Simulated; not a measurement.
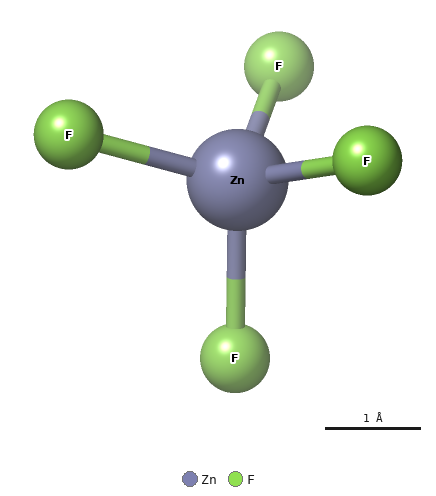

*The input geometry (ball-and-stick view, seen at a tilt). Sticks mark near contacts.*

Bond lengths as drawn: F–Zn 1.98 Å.

**ZnF₄ (charge −2): geometry relaxation**

- system: ZnF₄, charge −2
- method: RHF-MP2, frozen core/def2-SVPD

**Log**
```
The last accepted step is kept in [file] (removed where the run ends without a failure and the disk answers)
Engine: dft, aarch64-unknown-linux-gnu
Functional definition: HF
  exchange = exact_x
  correlation = 0
these checks for a lower state are left out or cut short: cluster_reference
1240 factors; integrals over basis functions are off by at most 2.2e-4 eV
mean field evaluation 1: about -59186.6870 eV, gradient 1.9e1 eV
mean field evaluation 2: about -59186.9600 eV, gradient 1.9e1 eV
mean field evaluation 4: about -59187.9203 eV, gradient 2.7e0 eV
mean field evaluation 8: about -59187.9332 eV, gradient 1.3e-1 eV
mean field -59187.93325522 eV, -2175.1164281074 hartree, gradient 1.5e-6 eV, S^2 0.000000; 0 other end points of the search recorded, 0 dependent functions left out
9 core orbitals not correlated: weight in the atoms' cores, before any rotation towards them, 1.000 or more for the frozen orbitals, at most 0.000 for the correlated occupied ones
reference -59187.93325522 eV, -2175.1164281074 hartree; 25, 25 occupied and 92, 92 virtual orbitals, 1240 factors
second order -33.69026633 eV of doubles, -0.00000000 eV of singles
the calculation of the forces begins
mean field evaluation 16: about -59187.9333 eV, gradient 1.5e-6 eV
relax step   1: F+E_penalty+E_count = -59221.62352156 eV  Δ(F+E_penalty+E_count) = +0.000e0 eV  max|allowed force component| = 1.732e-1 eV/Å  Δτ_max = 0.0000 Å  (48 SCF iters, accepted)
these checks for a lower state are left out or cut short: starts, cluster_reference, orbital_swaps, neighbouring_geometries, increment
1240 factors; integrals over basis functions are off by at most 2.2e-4 eV
mean field -59187.94008982 eV, -2175.1166792741 hartree, gradient 1.9e-6 eV, S^2 0.000000; 0 other end points of the search recorded, 0 dependent functions left out
9 core orbitals not correlated: weight in the atoms' cores, before any rotation towards them, 1.000 or more for the frozen orbitals, at most 0.000 for the correlated occupied ones
reference -59187.94008982 eV, -2175.1166792741 hartree; 25, 25 occupied and 92, 92 virtual orbitals, 1240 factors
second order -33.68741840 eV of doubles, -0.00000000 eV of singles
the calculation of the forces begins
relax step   2: F+E_penalty+E_count = -59221.62750822 eV  Δ(F+E_penalty+E_count) = -3.987e-3 eV  max|allowed force component| = 8.405e-2 eV/Å  Δτ_max = 0.0077 Å  (48 SCF iters, accepted)
these checks for a lower state are left out or cut short: starts, cluster_reference, orbital_swaps, neighbouring_geometries, increment
1240 factors; integrals over basis functions are off by at most 2.3e-4 eV
mean field evaluation 32: about -59187.9439 eV, gradient 1.4e-2 eV
mean field -59187.94389416 eV, -2175.1168190812 hartree, gradient 1.9e-6 eV, S^2 0.000000; 0 other end points of the search recorded, 0 dependent functions left out
9 core orbitals not correlated: weight in the atoms' cores, before any rotation towards them, 1.000 or more for the frozen orbitals, at most 0.000 for the correlated occupied ones
reference -59187.94389416 eV, -2175.1168190812 hartree; 25, 25 occupied and 92, 92 virtual orbitals, 1240 factors
second order -33.68479997 eV of doubles, -0.00000000 eV of singles
the calculation of the forces begins
relax step   3: F+E_penalty+E_count = -59221.62869413 eV  Δ(F+E_penalty+E_count) = -1.186e-3 eV  max|allowed force component| = 1.755e-3 eV/Å  Δτ_max = 0.0072 Å  (47 SCF iters, accepted)
```

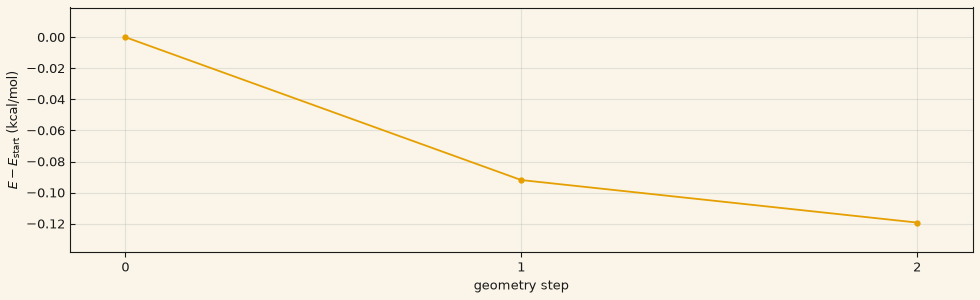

*Progress of the relaxation, step by step (the first geometry is step 0 here and step 1 in the log).*

The largest moves after the best rigid fit, 0.015 Å, are those of F2, F3, F4 and F5. Zn stays in place. Among the contacts that change: Zn1–F2 1.978 → 1.963 Å. After 2 geometry steps the energy has fallen by 0.12 kcal/mol. Largest force component: 0.17 eV/Å at the start, 0.0018 eV/Å at the end. (Atoms are counted from 1 in the order of the input.)

```
these checks for a lower state are left out or cut short: cluster_reference
1240 factors; integrals over basis functions are off by at most 2.3e-4 eV
mean field -59187.94389416 eV, -2175.1168190812 hartree, gradient 1.9e-6 eV, S^2 0.000000; 1 other end points of the search recorded, 0 dependent functions left out
9 core orbitals not correlated: weight in the atoms' cores, before any rotation towards them, 1.000 or more for the frozen orbitals, at most 0.000 for the correlated occupied ones
reference -59187.94389416 eV, -2175.1168190812 hartree; 25, 25 occupied and 92, 92 virtual orbitals, 1240 factors
second order -33.68479997 eV of doubles, -0.00000000 eV of singles
the calculation of the forces begins
Total energy: -59221.62869413 eV, -2176.3547126477 hartree
Atom 0 at    -0.000003    -0.000004     0.000000 Å, force     0.000045     0.000033     0.000021 eV/Å
Atom 1 at     0.012067    -0.020553     1.962815 Å, force     0.000004    -0.000020     0.001755 eV/Å
Atom 2 at     1.846631     0.011995    -0.665590 Å, force     0.001645     0.000008    -0.000598 eV/Å
Atom 3 at    -0.933701     1.606931    -0.631801 Å, force    -0.000845     0.001440    -0.000569 eV/Å
Atom 4 at    -0.924994    -1.598379    -0.665415 Å, force    -0.000850    -0.001460    -0.000609 eV/Å
Dipole moment:    -0.000010    -0.000006    -0.000004 e Å
Checks for a lower state left out: cluster_reference
```

**Trajectory as extended XYZ (Å, eV, eV/Å), 3 frames, from step=1 to step=3**
```
5
Properties=species:S:1:pos:R:3:forces:R:3 step=1 energy=-59221.62352
Zn    0.0000    0.0000    0.0000    0.0006   0.0003   0.0002
F     0.0122   -0.0207    1.9777   -0.0011   0.0018  -0.1732
F     1.8607    0.0121   -0.6706   -0.1631  -0.0011   0.0587
F    -0.9408    1.6191   -0.6366    0.0823  -0.1418   0.0557
F    -0.9320   -1.6105   -0.6705    0.0814   0.1407   0.0586
5
Properties=species:S:1:pos:R:3:forces:R:3 step=2 energy=-59221.62751
Zn    0.0000    0.0000    0.0000    0.0003   0.0002   0.0001
F     0.0121   -0.0206    1.9700   -0.0005   0.0009  -0.0840
F     1.8534    0.0120   -0.6680   -0.0791  -0.0005   0.0285
F    -0.9371    1.6128   -0.6341    0.0399  -0.0687   0.0270
F    -0.9284   -1.6042   -0.6678    0.0394   0.0682   0.0284
5
Properties=species:S:1:pos:R:3:forces:R:3 step=3 energy=-59221.62869
Zn    0.0000    0.0000    0.0000    0.0000   0.0000   0.0000
F     0.0121   -0.0206    1.9628    0.0000   0.0000   0.0018
F     1.8466    0.0120   -0.6656    0.0016   0.0000  -0.0006
F    -0.9337    1.6069   -0.6318   -0.0008   0.0014  -0.0006
F    -0.9250   -1.5984   -0.6654   -0.0008  -0.0015  -0.0006
```

This output came from the following input.

**Input**
```yaml
crystal:
  periodic: [false, false, false]
  atoms:
    - { symbol: Zn, position_ang: [-4.0e-05, -1.4e-05, -1.1e-05] }
    - { symbol: F, position_ang: [0.012167, -0.020706, 1.977726] }
    - { symbol: F, position_ang: [1.860655, 0.012076, -0.670644] }
    - { symbol: F, position_ang: [-0.940788, 1.619147, -0.636596] }
    - { symbol: F, position_ang: [-0.931994, -1.610513, -0.670466] }
total_charge: -2
basis:
  gaussian: { orbitals: def2-SVPD }
hamiltonian:
  xc: hf
output:
  forces: true
correlation:
  method: mp2
relax:
  f_tol: 0.003
  max_steps: 120
```

Command:
```bash
dft run input.yaml --threads 1 --pin off --max-ram 2560MiB --backend cpu --events-out ev --progress --plain --runs-dir out
```

**Results in brief**

- outcome: converged
- total energy: −59221.6287 eV
- mean-field energy: −59187.9439 eV
- largest force (length of the vector) at the end: 0.002 eV/Å
- hardware: 1 thread of Arm Neoverse N1, 98 GiB of memory available, shared host
- wall time: 73 s
- peak memory: 0.37 GiB
